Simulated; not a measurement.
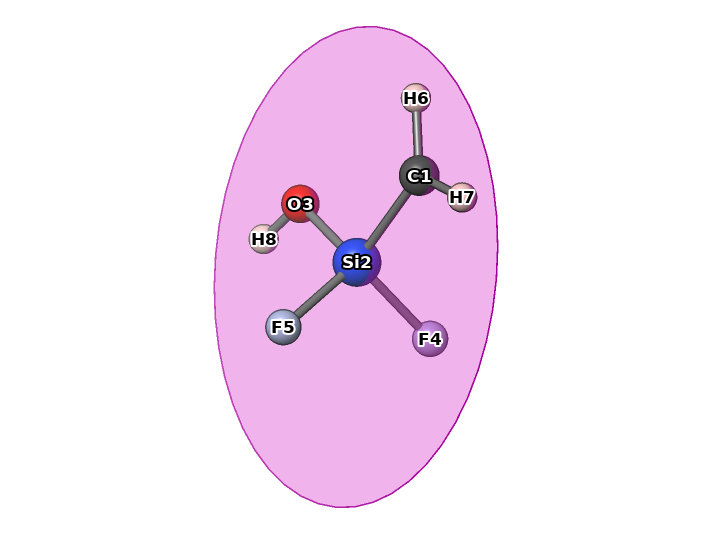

A disc through the centre of mass is drawn in. Depth is shown by fading: the farther an atom, the more it takes the colour of the background. State: neutral, doublet. The computed structure is the end point of a PBE0-D4/def2-TZVP optimisation.

### Is the plane of the disc a mirror plane of the structure?

Yes. The reflection leaves C1, Si2, O3, H6, H7, H8 in place and moves F4 ↔ F5. The point group is Cs.

The PBE0-D4/def2-TZVP relaxation behind this (8 atoms in its input) took 2.5 min (wall time) on 4 threads of Arm Neoverse V2. The host was shared, and the program was a development build.
